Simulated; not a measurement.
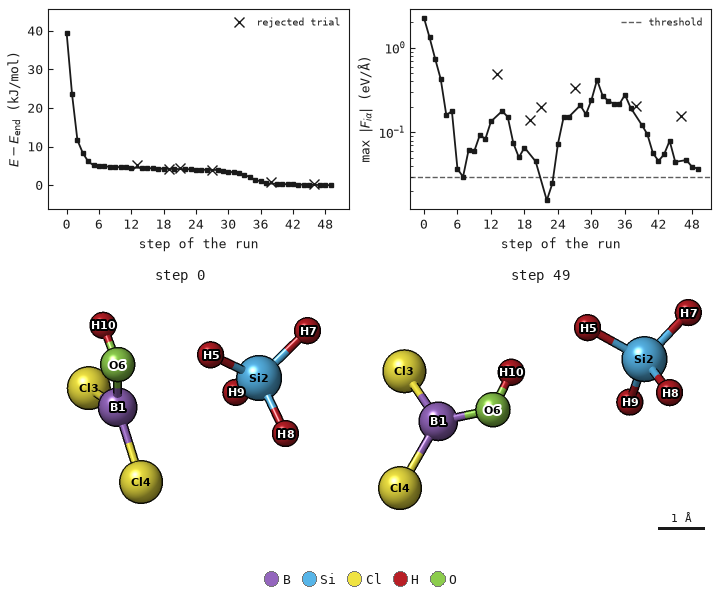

First and last geometry of a relaxation of BSiH$_{5}$OCl$_{2}$, with the history of the run. A ball-and-stick model, seen at a tilt.

The run was meant to prepare an end point of a later path (reaction) calculation, from a guessed geometry; whether the relaxed structure still is that end point isn't judged here.

Theory: RKS B3LYP/6-31G* in the program. (no spin polarisation; force threshold 0.03 eV/Å; at most 50 steps)

### Read the history and describe the run.

The relaxation stopped without meeting its thresholds, so the last structure isn't shown to be converged. It used up its limit of 50 steps. The atom that moves furthest after the best rigid fit is Cl4 (2.24 Å). By element the largest moves are Cl 2.24 Å, H 1.53 Å, O 1.12 Å, B 0.93 Å, Si 0.70 Å. Near-neighbour distances that change, for instance: B1–O6 1.417 → 1.344 Å, Si2–H5 1.444 → 1.492 Å, Si2–H7 1.494 → 1.485 Å, B1–Cl3 1.774 → 1.781 Å. Bond angles that change, for instance: B1–O6–H10 110.6° → 113.6°. Over 43 accepted moves (49 points after the start) the energy falls by 39.4 kJ/mol. The largest force component goes from 2.3 to 0.037 eV/Å. The line search rejected the trial steps at points 13, 19, 21, 27, 38, 46 of the run, counted from 0. The forces were under the threshold at step 7 (counted from 0), but the run went on from there.

Limits of the set-up: the start holds two separate molecules, 2.3 Å apart at their closest, whose relative position is a soft coordinate and is computed without a dispersion correction.

Run time: the B3LYP/6-31G* relaxation behind this (10 atoms in its input) lasted 53 s of wall time on 2 threads of AMD EPYC 9R45 (Zen 5), with a peak memory of 0.26 GiB. Launch command: `dft run input.yaml --threads 2 --pin off --max-ram 3072MiB --backend cpu --events-out ev --progress --plain --runs-dir out`. The host was shared, and the program was a development build.
